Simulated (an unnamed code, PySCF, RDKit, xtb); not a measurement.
# Solving AlSiH3ClOF, step by step, part 2 of 3

Only the formula AlSiH3ClOF is given. Aim: find the structure of lowest free energy at 298.15 K, then its properties.

xtb, the unnamed code and PySCF; isolated molecules. Earlier steps stand in the parts before.

## Step 6: Third filter: density-functional geometries

5 candidates are relaxed at PBE0-D3(BJ)/def2-SVP (chosen among the lowest in one piece). The first, c299a:

input.yaml reads:

```yaml
crystal:
  periodic: [false, false, false]
  atoms:
    - {symbol: Al, position_ang: [1.323067, -0.266784, 0.573514]}
    - {symbol: Cl, position_ang: [1.947647, -1.844885, -0.512258]}
    - {symbol: F, position_ang: [2.377210, 0.721777, 1.370109]}
    - {symbol: O, position_ang: [-0.287954, 0.116964, 0.711558]}
    - {symbol: Si, position_ang: [-1.872288, 0.508999, 0.849108]}
    - {symbol: H, position_ang: [-2.054891, 1.027939, 2.202990]}
    - {symbol: H, position_ang: [-2.127726, 1.512032, -0.184068]}
    - {symbol: H, position_ang: [-2.607858, -0.735714, 0.618216]}
basis:
  gaussian: {orbitals: def2-SVP}
scf: {lower_state_search: "off"}
hamiltonian: {xc: pbe0, dispersion: d3bj}
relax: {f_tol: 0.003}
```

Launch:

```sh
$ dft run input.yaml --threads 1 --pin off --max-ram 2610MiB --events-out events.jsonl --progress --plain --runs-dir runs
```

The log of the run, shortened:

```text
Warning: RAYON_NUM_THREADS=1 ignored (pool sized by the plan → 1); use --threads N
[...]
Functional definition: PBE0
  name "PBE0"
[...]
944 factors; integrals over basis functions are off by at most 5.3e-4 eV
[...]
mean field -31788.49832395 eV, -1168.2057663870 hartree, gradient 5.2e-6 eV, S^2 0.000000; 0 other end points of the search recorded, 0 dependent functions left out
[...]
Atom 4 at    -1.863938     0.502490     0.843741 Å, force    -0.000741     0.000785    -0.000425 eV/Å
Atom 5 at    -2.123139     1.044495     2.210198 Å, force     0.000016    -0.000022     0.000255 eV/Å
Atom 6 at    -2.220658     1.537166    -0.171313 Å, force    -0.000285     0.000125    -0.000014 eV/Å
Atom 7 at    -2.710317    -0.708143     0.630115 Å, force    -0.000094    -0.000312     0.000013 eV/Å
Dipole moment:    -0.277097     0.017810    -0.010808 e Å
Checks for a lower state left out: stability, starts, cluster_reference, orbital_swaps, neighbouring_geometries, increment
```

It took 78 s on 1 thread of AMD EPYC (Zen 3), shared host.

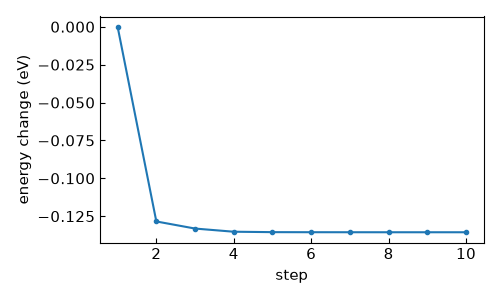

Energy along the run, all evaluated steps.

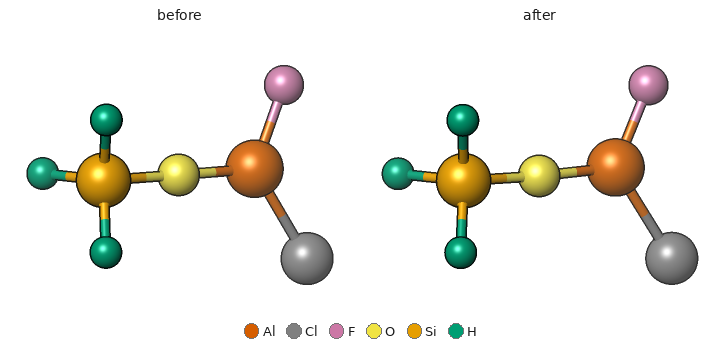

Before and after, at one scale.

After the run. Bond lengths: Al1–Cl2 2.075 Å, Al1–F3 1.652 Å, Al1–O4 1.671 Å, O4–Si5 1.652 Å, Si5–H6 1.493 Å, Si5–H7 1.493 Å, Si5–H8 1.493 Å. Angles: Cl2–Al1–F3 118.1°, Cl2–Al1–O4 121.6°, F3–Al1–O4 120.3°, Al1–O4–Si5 177.6°, O4–Si5–H6 109.9°, O4–Si5–H7 109.6°, O4–Si5–H8 109.8°, H6–Si5–H7 109.2°, H6–Si5–H8 109.1°, H7–Si5–H8 109.2°.

## Step 7: Ranking at PBE0-D3(BJ)/def2-SVP

| label | spin | r2SCAN-D4/def2-SVP (kcal/mol) | PBE0-D3(BJ)/def2-SVP, relaxed (kcal/mol) | time | note |
| --- | --- | --- | --- | --- | --- |
| c299a | singlet | 0.0 | 0.0 | 78 s |  |
| c987b | singlet | 8.4 | 6.5 | 4.4 min |  |
| c987a | singlet | 8.3 | 6.5 | 2.1 min |  |
| c541b | singlet | 12.9 | 10.9 | 5.4 min | same minimum as c652 |
| c652 | singlet | 12.7 | 10.9 | 7.8 min |  |

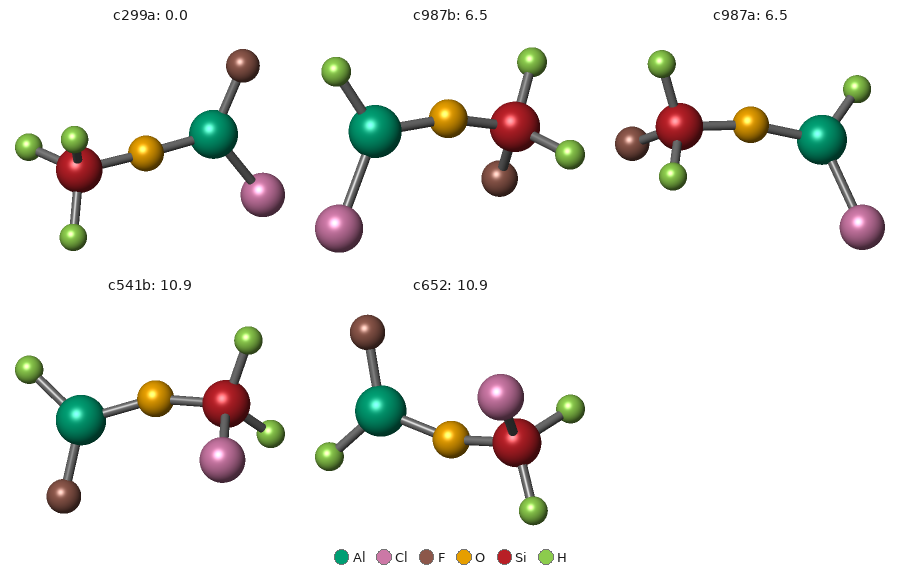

The relaxed structures, with energies at PBE0-D3(BJ)/def2-SVP in kcal/mol.

## Step 8: Vibrations and thermal terms

The lowest few in one piece go on as finalists (c652 drops out). Harmonic vibrations at PBE0-D3(BJ)/def2-SVP test each finalist and give the zero-point energy and the thermal terms. The first, c299a:

input.yaml reads:

```yaml
crystal:
  periodic: [false, false, false]
  atoms:
    - {symbol: Al, position_ang: [1.360811, -0.253827, 0.582694]}
    - {symbol: Cl, position_ang: [2.050023, -1.872988, -0.517271]}
    - {symbol: F, position_ang: [2.472524, 0.688435, 1.360600]}
    - {symbol: O, position_ang: [-0.268099, 0.102699, 0.690405]}
    - {symbol: Si, position_ang: [-1.863938, 0.502490, 0.843741]}
    - {symbol: H, position_ang: [-2.123139, 1.044495, 2.210198]}
    - {symbol: H, position_ang: [-2.220658, 1.537166, -0.171313]}
    - {symbol: H, position_ang: [-2.710317, -0.708143, 0.630115]}
basis:
  gaussian: {orbitals: def2-SVP}
hamiltonian: {xc: pbe0, dispersion: d3bj}
scf: {lower_state_search: off}
phonons: {}
```

Launch:

```sh
$ dft run input.yaml --threads 1 --pin off --max-ram 2610MiB --events-out events.jsonl --progress --plain --runs-dir runs
```

The log of the run, shortened:

```text
Warning: RAYON_NUM_THREADS=1 ignored (pool sized by the plan → 1); use --threads N
[... 2 set-up lines as earlier in the session ...]
[...]
951 factors; integrals over basis functions are off by at most 3.2e-4 eV
[...]
mean field -31788.63697604 eV, -1168.2108617573 hartree, gradient 5.4e-6 eV, S^2 0.000000; 0 other end points of the search recorded, 0 dependent functions left out
[...]
Atom 6 at    -2.220658     1.537166    -0.171313 Å, force    -0.000288     0.000131    -0.000020 eV/Å
Atom 7 at    -2.710317    -0.708143     0.630115 Å, force    -0.000095    -0.000306     0.000015 eV/Å
Dipole moment:    -0.277100     0.017810    -0.010807 e Å
Vibrations: 4.49 34.36 71.56 178.55 239.33 268.71 435.89 654.19 733.69 737.68 902.93 951.32 953.11 995.80 1170.01 2242.83 2243.10 2244.60 cm⁻¹, zero-point energy 0.933734 eV
Checks for a lower state left out: stability, starts, cluster_reference, orbital_swaps, neighbouring_geometries, increment
```

Run time: 4.3 min. Hardware: 1 thread of AMD EPYC (Zen 3), shared host.

## Step 9: Zero-point energy and free-energy terms

At 298.15 K and 1 atm, ideal gas, rigid rotor and harmonic oscillator:

| label | SMILES | spin | point group | lowest mode (cm⁻¹) | zero-point (kcal/mol) | G − E (kcal/mol) |
| --- | --- | --- | --- | --- | --- | --- |
| c299a | [F][Al]([Cl])[O][SiH3] | singlet | C1 | 4 | 21.5 | -2.2 |
| c987b | F[SiH2][O][AlH][Cl] | singlet | C1 | 11 | 21.4 | -1.4 |
| c987a | F[SiH2][O][AlH][Cl] | singlet | C1 | 8i | 21.4 | 0.3 |

Chiral structures get −RT ln 2 for their mirror image.

c987a keeps an imaginary mode, a small one that points to a nearly free motion; the harmonic terms are rough for it.

## Step 10: Last filter: a higher level

Each finalist gets a single point at CCSD(T)/def2-SVP + MP2/def2-TZVPP - MP2/def2-SVP.

c299a, CCSD(T)/def2-SVP:

Changes to input.yaml since step 8:

```diff
@@ -12,5 +12,6 @@
 basis:
-  gaussian: {orbitals: def2-SVP}
-hamiltonian: {xc: pbe0, dispersion: d3bj}
-scf: {lower_state_search: off}
-phonons: {}
+  gaussian:
+    orbitals: def2-SVP
+correlation:
+  method: ccsd_t
+  frozen_orbitals: {O: 1, Cl: 5, Al: 5, Si: 5, F: 1, H: 0}
```

Launch:

```sh
$ dft run input.yaml --threads 1 --pin off --max-ram 2610MiB --events-out events.jsonl --progress --plain --runs-dir runs
```

The log of the run, shortened:

```text
Warning: RAYON_NUM_THREADS=1 ignored (pool sized by the plan → 1); use --threads N
Functional definition: HF
  name "HF"
[...]
888 factors; integrals over basis functions are off by at most 1.2e-3 eV
[...]
mean field -31734.02739791 eV, -1166.2039967769 hartree, gradient 1.6e-6 eV, S^2 0.000000; 0 other end points of the search recorded, 0 dependent functions left out
17 core orbitals not correlated: weight in the atoms' cores, before any rotation towards them, 1.000 or more for the frozen orbitals, at most 0.000 for the correlated occupied ones
reference -31734.02739791 eV, -1166.2039967769 hartree; 15, 15 occupied and 65, 65 virtual orbitals, 888 factors
second order -17.75921119 eV of doubles, -0.00000000 eV of singles
cycle   1  -18.26953833 eV  change   -5.1e-1 eV  update   1.0e-1
[...]
cycle   9  -18.79836797 eV  change   -9.4e-6 eV  update   9.5e-6
perturbative correction -0.33868125 eV, -0.0124463063 hartree
Total energy: -31753.16444713 eV, -1166.9072703641 hartree
```

It took 20 s on 1 thread of AMD EPYC (Zen 3), shared host.

## Step 11: c299a at MP2/def2-TZVPP

Changes to input.yaml since step 10:

```diff
@@ -13,5 +13,5 @@
   gaussian:
-    orbitals: def2-SVP
+    orbitals: def2-TZVPP
 correlation:
-  method: ccsd_t
+  method: mp2
   frozen_orbitals: {O: 1, Cl: 5, Al: 5, Si: 5, F: 1, H: 0}
```

Launch:

```sh
$ dft run input.yaml --threads 1 --pin off --max-ram 2610MiB --events-out events.jsonl --progress --plain --runs-dir runs
```

The log of the run, shortened:

```text
Warning: RAYON_NUM_THREADS=1 ignored (pool sized by the plan → 1); use --threads N
[... 2 set-up lines as earlier in the session ...]
[...]
1380 factors; integrals over basis functions are off by at most 1.1e-3 eV
[...]
mean field -31749.73246699 eV, -1166.7811474204 hartree, gradient 5.5e-6 eV, S^2 0.000000; 0 other end points of the search recorded, 0 dependent functions left out
17 core orbitals not correlated: weight in the atoms' cores, before any rotation towards them, 1.000 or more for the frozen orbitals, at most 0.000 for the correlated occupied ones
reference -31749.73246699 eV, -1166.7811474204 hartree; 15, 15 occupied and 198, 198 virtual orbitals, 1380 factors
second order -23.53831178 eV of doubles, -0.00000000 eV of singles
Total energy: -31773.27077877 eV, -1167.6461644234 hartree
```

It took 20 s on 1 thread of AMD EPYC (Zen 3), shared host; peak memory 0.47 GiB.

## Step 12: c987b at CCSD(T)/def2-SVP

input.yaml reads:

```yaml
crystal:
  periodic: [false, false, false]
  atoms:
    - {symbol: Al, position_ang: [-0.388165, 1.466529, -0.658756]}
    - {symbol: Cl, position_ang: [-2.145921, 1.282553, -1.780373]}
    - {symbol: F, position_ang: [0.783473, -2.219035, -1.520897]}
    - {symbol: O, position_ang: [0.436534, 0.057122, -0.204804]}
    - {symbol: Si, position_ang: [0.975987, -1.482648, -0.090332]}
    - {symbol: H, position_ang: [0.178150, -2.232616, 0.913089]}
    - {symbol: H, position_ang: [2.428879, -1.485015, 0.215717]}
    - {symbol: H, position_ang: [0.152024, 2.870526, -0.224696]}
basis:
  gaussian: {orbitals: def2-SVP}
correlation: {method: ccsd_t, frozen_orbitals: {O: 1, Cl: 5, Al: 5, Si: 5, F: 1, H: 0}}
```

Launch:

```sh
$ dft run input.yaml --threads 1 --pin off --max-ram 2610MiB --events-out events.jsonl --progress --plain --runs-dir runs
```

The log of the run, shortened:

```text
Warning: RAYON_NUM_THREADS=1 ignored (pool sized by the plan → 1); use --threads N
[... 2 set-up lines as earlier in the session ...]
[...]
890 factors; integrals over basis functions are off by at most 1.1e-3 eV
[...]
mean field -31733.73454000 eV, -1166.1932344472 hartree, gradient 2.0e-6 eV, S^2 0.000000; 0 other end points of the search recorded, 0 dependent functions left out
17 core orbitals not correlated: weight in the atoms' cores, before any rotation towards them, 1.000 or more for the frozen orbitals, at most 0.000 for the correlated occupied ones
reference -31733.73454000 eV, -1166.1932344472 hartree; 15, 15 occupied and 65, 65 virtual orbitals, 890 factors
second order -17.70827756 eV of doubles, -0.00000000 eV of singles
cycle   1  -18.21596318 eV  change   -5.1e-1 eV  update   9.9e-2
[...]
cycle   9  -18.75027949 eV  change   -1.1e-5 eV  update   1.5e-5
perturbative correction -0.34496383 eV, -0.0126771869 hartree
Total energy: -31752.82978332 eV, -1166.8949716958 hartree
```

Run time: 21 s. Hardware: 1 thread of AMD EPYC (Zen 3), shared host.

## Step 13: The ranking

Energies in kcal/mol from c299a; G adds the thermal terms to the CCSD(T)/def2-SVP + MP2/def2-TZVPP - MP2/def2-SVP energy. The columns left of the relaxed level are at the tight-binding geometries.

| label | SMILES | spin | GFN2-xTB | HF/STO-3G | r2SCAN-D4/def2-SVP | PBE0-D3(BJ)/def2-SVP | HF/def2-SVP | MP2/def2-SVP | CCSD(T)/def2-SVP + MP2/def2-TZVPP - MP2/def2-SVP | G | share at equilibrium | T1 |
| --- | --- | --- | --- | --- | --- | --- | --- | --- | --- | --- | --- | --- |
| c299a | [F][Al]([Cl])[O][SiH3] | singlet | 0.0 | 0.0 | 0.0 | 0.0 | 0.0 | 0.0 | 0.0 | 0.0 | 100.0 % | 0.012 |
| c987b | F[SiH2][O][AlH][Cl] | singlet | 0.9 | 13.5 | 8.4 | 6.5 | 6.8 | 7.9 | 5.1 | 5.9 | < 0.1 % | 0.012 |
| c987a | F[SiH2][O][AlH][Cl] | singlet | 0.5 | 13.1 | 8.3 | 6.5 | 6.6 | 8.0 | 5.1 | 7.6 | < 0.1 % | 0.012 |

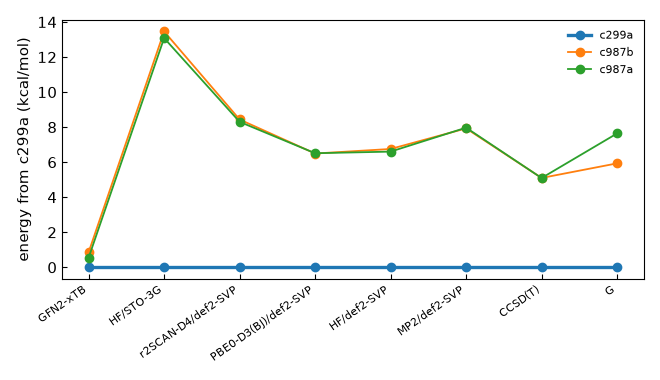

The finalists at each level, measured from c299a.

Lowest found: c299a, `[F][Al]([Cl])[O][SiH3]`, a singlet of point group C1. Bond lengths: Al1–Cl2 2.075 Å, Al1–F3 1.652 Å, Al1–O4 1.671 Å, O4–Si5 1.652 Å, Si5–H6 1.493 Å, Si5–H7 1.493 Å, Si5–H8 1.493 Å. Angles: Cl2–Al1–F3 118.1°, Cl2–Al1–O4 121.6°, F3–Al1–O4 120.3°, Al1–O4–Si5 177.6°, O4–Si5–H6 109.9°, O4–Si5–H7 109.6°, O4–Si5–H8 109.8°, H6–Si5–H7 109.2°, H6–Si5–H8 109.1°, H7–Si5–H8 109.2°.

```xyz
8

Al    1.3608   -0.2538    0.5827
Cl    2.0500   -1.8730   -0.5173
F     2.4725    0.6884    1.3606
O    -0.2681    0.1027    0.6904
Si   -1.8639    0.5025    0.8437
H    -2.1231    1.0445    2.2102
H    -2.2207    1.5372   -0.1713
H    -2.7103   -0.7081    0.6301
```

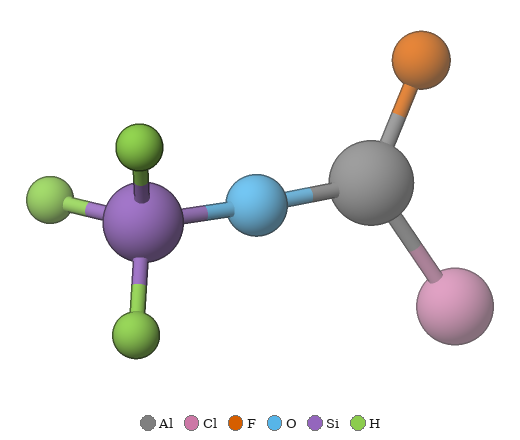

The lowest structure found, seen from a chosen angle (aluminium grey, chlorine pink, fluorine orange, oxygen blue, silicon purple, hydrogen green).

## Step 14: Density, orbitals and dipole (PBE0/def2-TZVPD)

input.yaml reads:

```yaml
crystal:
  periodic: [false, false, false]
  atoms:
    - {symbol: Al, position_ang: [1.360811, -0.253827, 0.582694]}
    - {symbol: Cl, position_ang: [2.050023, -1.872988, -0.517271]}
    - {symbol: F, position_ang: [2.472524, 0.688435, 1.360600]}
    - {symbol: O, position_ang: [-0.268099, 0.102699, 0.690405]}
    - {symbol: Si, position_ang: [-1.863938, 0.502490, 0.843741]}
    - {symbol: H, position_ang: [-2.123139, 1.044495, 2.210198]}
    - {symbol: H, position_ang: [-2.220658, 1.537166, -0.171313]}
    - {symbol: H, position_ang: [-2.710317, -0.708143, 0.630115]}
basis:
  gaussian:
    orbitals: def2-TZVPD
magnetization:
  spin_polarized: false
hamiltonian:
  xc: pbe0
output: {forces: true, orbitals: {seedname: orbitals}}
```

Launch:

```sh
$ dft run input.yaml --threads 1 --pin off --max-ram 2610MiB --events-out events.jsonl --progress --plain --runs-dir runs
```

The log of the run, shortened:

```text
Warning: RAYON_NUM_THREADS=1 ignored (pool sized by the plan → 1); use --threads N
[... 2 set-up lines as earlier in the session ...]
[...]
1432 factors; their error is unknown
[...]
mean field -31804.28141196 eV, -1168.7857841732 hartree, gradient 5.1e-5 eV, S^2 0.000000; 0 other end points of the search recorded, 0 dependent functions left out
[...]
reference -31804.28146233 eV, -1168.7857860243 hartree; 32, 32 occupied and 207, 207 virtual orbitals, 1432 factors
[...]
Atom 3 at    -0.268099     0.102699     0.690405 Å, force    -0.244439     0.077128     0.035168 eV/Å
Atom 4 at    -1.863938     0.502490     0.843741 Å, force     0.477426    -0.123412    -0.043589 eV/Å
Atom 5 at    -2.123139     1.044495     2.210198 Å, force     0.052966    -0.054852    -0.124651 eV/Å
Atom 6 at    -2.220658     1.537166    -0.171313 Å, force     0.063862    -0.100934     0.087433 eV/Å
Atom 7 at    -2.710317    -0.708143     0.630115 Å, force     0.104066     0.101543     0.015016 eV/Å
Dipole moment:    -0.265307     0.002476    -0.021929 e Å
```

It took 36 s on 1 thread of AMD EPYC (Zen 3), shared host; peak memory 0.71 GiB.

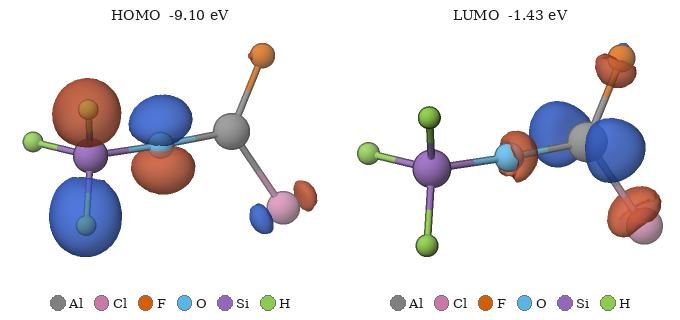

Frontier orbitals of this run, surfaces at ±0.2 Å^-3/2.

(Part 2 of 3 ends here.)
